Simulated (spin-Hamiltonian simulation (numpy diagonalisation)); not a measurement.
# Repolarisation of muonium with an anisotropic coupling

Computed from the exact levels of a muon and an electron spin that couple to one another. The muon's hyperfine coupling is 247 MHz along its axis and 208 MHz across it; the field makes 35.3° with the axis. In the right-hand plot larger points have a larger amplitude, and those under 0.02 are left out.

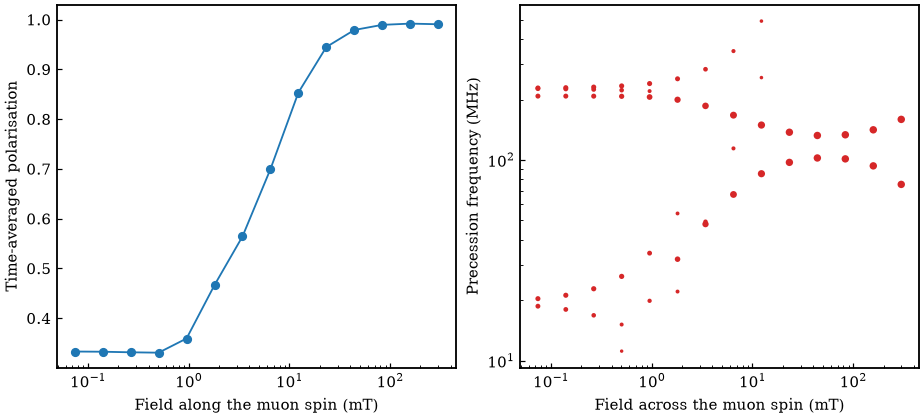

At the lowest field the muon keeps 33 % of its polarisation on average; at 300 mT along its spin it keeps 99 %. The field decouples it from the electron. At 300 mT across the spin two frequencies remain, 75.542 and 159.27 MHz. Their sum, 234.8 MHz, is close to the coupling for this field direction, √(A∥² cos²θ + A⊥² sin²θ) = 234.7 MHz.
